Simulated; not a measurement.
System: C₂GeP (SMILES P1=[C]2[Ge+]=[C]12) (charge +1).

The calculation's input:

```
crystal:
  periodic: [false, false, false]
  atoms:
    - symbol: C
      position_ang: [-0.830817, 0.032696, 0.271636]
    - symbol: C
      position_ang: [0.072247, -1.071144, 0.037356]
    - symbol: Ge
      position_ang: [1.100462, 0.621716, 0.480230]
    - symbol: P
      position_ang: [-1.603931, -1.464088, -0.115231]
basis:
  gaussian:
    orbitals: def2-TZVPD
total_charge: 1
hamiltonian:
  xc: pbe0
output: {forces: true, orbitals: {seedname: orbitals}}
```

Run with:

```sh
dft run input.yaml --threads 1 --pin off --max-ram 2610MiB --events-out events.jsonl --progress --plain --runs-dir runs
```

Geometry: B3LYP/6-31G*.

Level of theory: isolated molecule in a Gaussian basis; Kohn-Sham density functional theory, functional PBE0.

Predict the electron density and electron localisation function between the atoms.

Answer. C–C (1.45 Å): the density is about 1.9 e/Å³ at the midpoint; the ELF peaks at about 0.85 between the atoms (a covalent bond).
C–P (1.73 Å): ρ is about 1.2 e/Å³ halfway; the ELF peaks at about 0.85 between the atoms, as expected for a covalent bond.
C–Ge (2.03 Å): ρ at the midpoint is about 0.67 e/Å³; the ELF peaks at about 0.80 in the valence shell of C, 0.7 Å from its nucleus, and is about 0.45 at the midpoint.

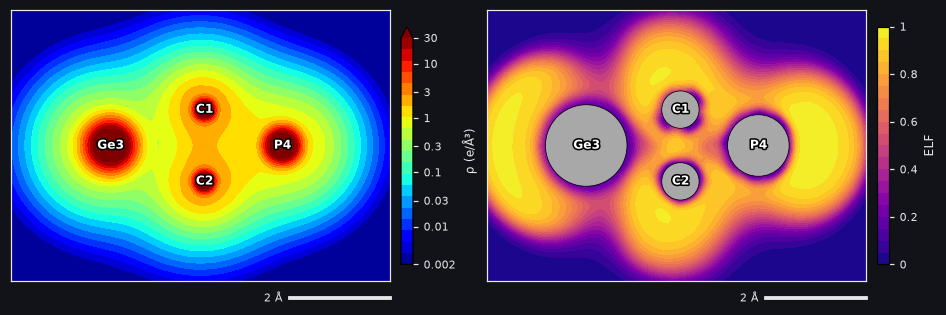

Computed electron density and electron localisation function on the molecular plane, in this order. Grey discs cover the atomic cores in the ELF map. 

Timing: the run behind this (4 atoms in its input) took 9.3 s of wall time on one thread of Arm Neoverse V1. The host was shared, and the program was a development build.
